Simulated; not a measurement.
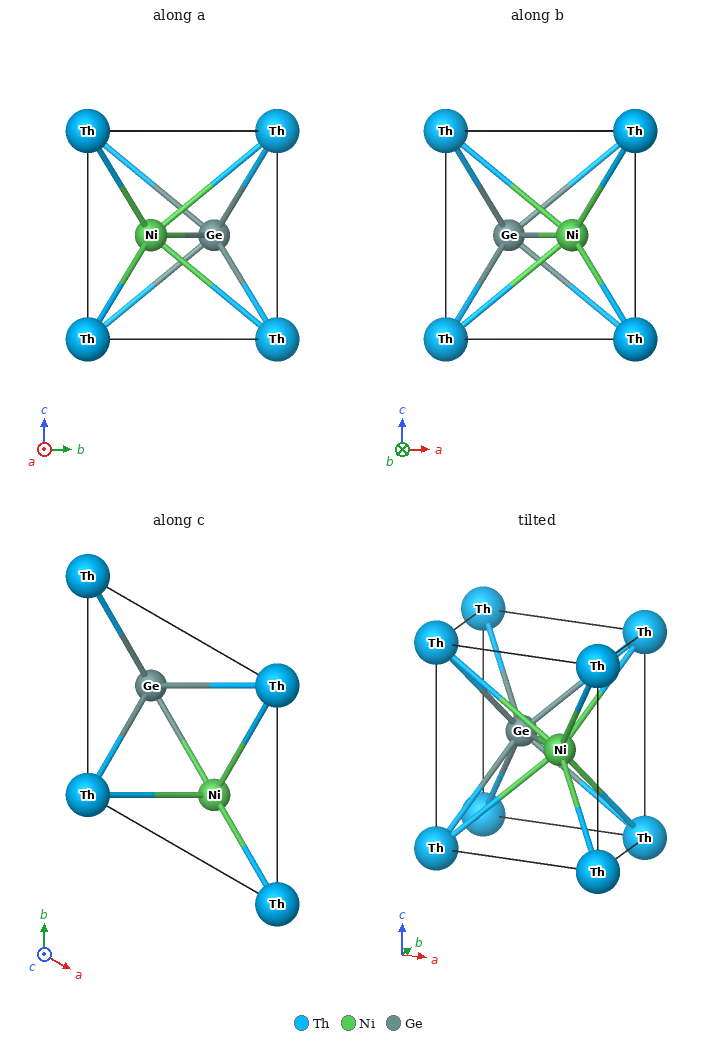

Structure drawing (ball-and-stick), viewed along the a axis, along the b axis, along the c axis and slightly off an axis. The parallelepiped is the conventional unit cell.

Lattice parameters: a = 4.108 Å, b = 4.108 Å, c = 3.913 Å, α = 90.00°, β = 90.00°, γ = 120.00°.

Express the structure as a table of Wyckoff sites.

Answer. Space group P-6m2 (No. 187).
| atom | site | x | y | z |
| --- | --- | --- | --- | --- |
| Th | 1a | 0.0000 | 0.0000 | 0.0000 |
| Ni | 1f | 0.6667 | 0.3333 | 0.5000 |
| Ge | 1d | 0.3333 | 0.6667 | 0.5000 |

The structure was taken from a structure type filled with these elements by a generator (whether the compound takes this form wasn't checked). It was relaxed at fixed volume with DFT PBEsol, scalar-relativistic, plane waves, PAW.

Run time: the PBEsol fixed-volume relaxation behind this (3 atoms in its input) took 17 s on 4 threads (processor not recorded). The program was a development build.
